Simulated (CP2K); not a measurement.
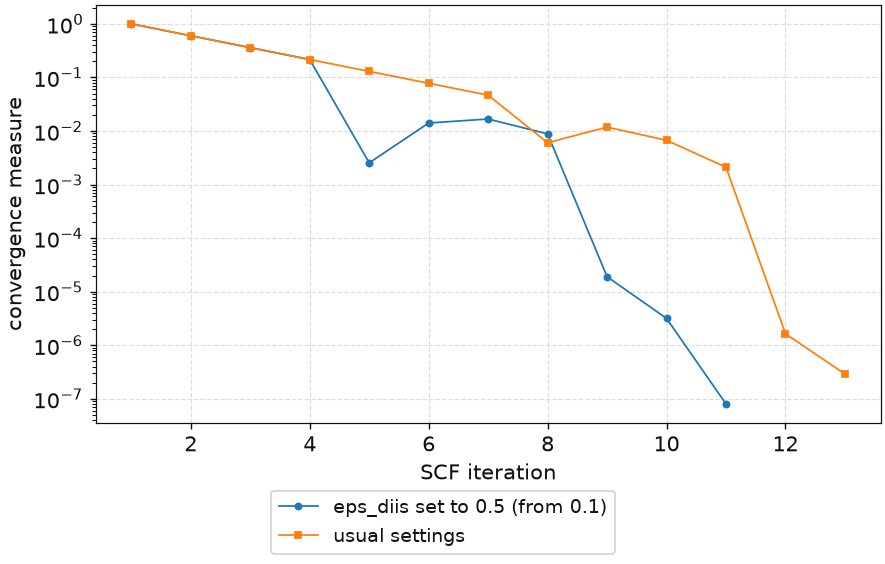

Two SCF runs that differ in one setting.
The run: SiH2, by RHF PDG in CP2K.

**Which runs converged, and in how many iterations?**

“eps_diis set to 0.5 (from 0.1)” converged in 11 iterations. “usual settings” converged in 13 iterations. CP2K mixes the density linearly, with weight alpha, until the error falls below EPS_DIIS, and only then turns to DIIS. That happens at step 7 with the usual settings and at step 4 in the changed run. Both end at the same energy within 1 meV.

Run times: two timed runs behind this (inputs of 3 atoms) needed 1.1 s of wall time each, on one thread of Intel Xeon Platinum 8259CL (Skylake/Cascade Lake). The hosts were shared with other jobs, which can slow a run.
